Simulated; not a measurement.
# WGe₂P₄ monolayer: how its atoms lie

WGe₂P₄ monolayer; a = 3.496 Å in the plane. Cell and atoms were relaxed with PBE with D3(BJ) dispersion.

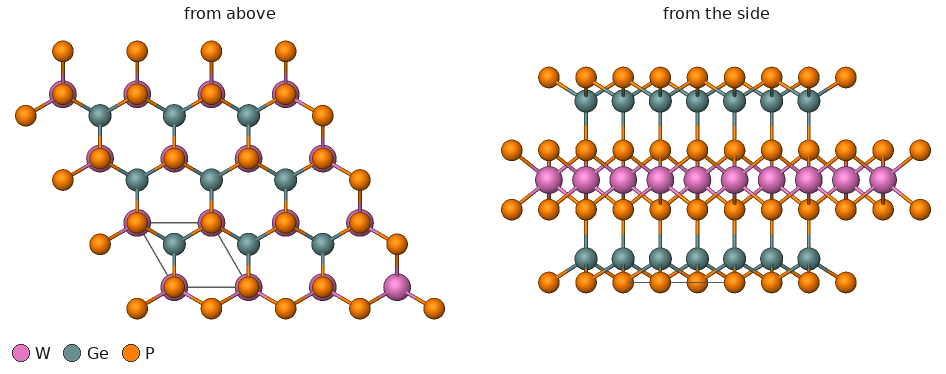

From bottom to top the planes hold P, Ge, P, W, P, Ge, P, and the layer measures 9.65 Å from the lowest to the highest nuclei. Each W has six P neighbours, 2.45 Å away, at the corners of a trigonal prism. Seen from above, the lower neighbours of W hide right under the upper ones, as in any trigonal prism that stands upright.

Run time: 1.7 min on 2 threads of Intel Xeon Platinum 8488C (Sapphire Rapids), shared host (cell relaxation, PBE-D3(BJ), Ge2P4W, 7 atoms, k-mesh 12×12×1, cutoff 420 eV).
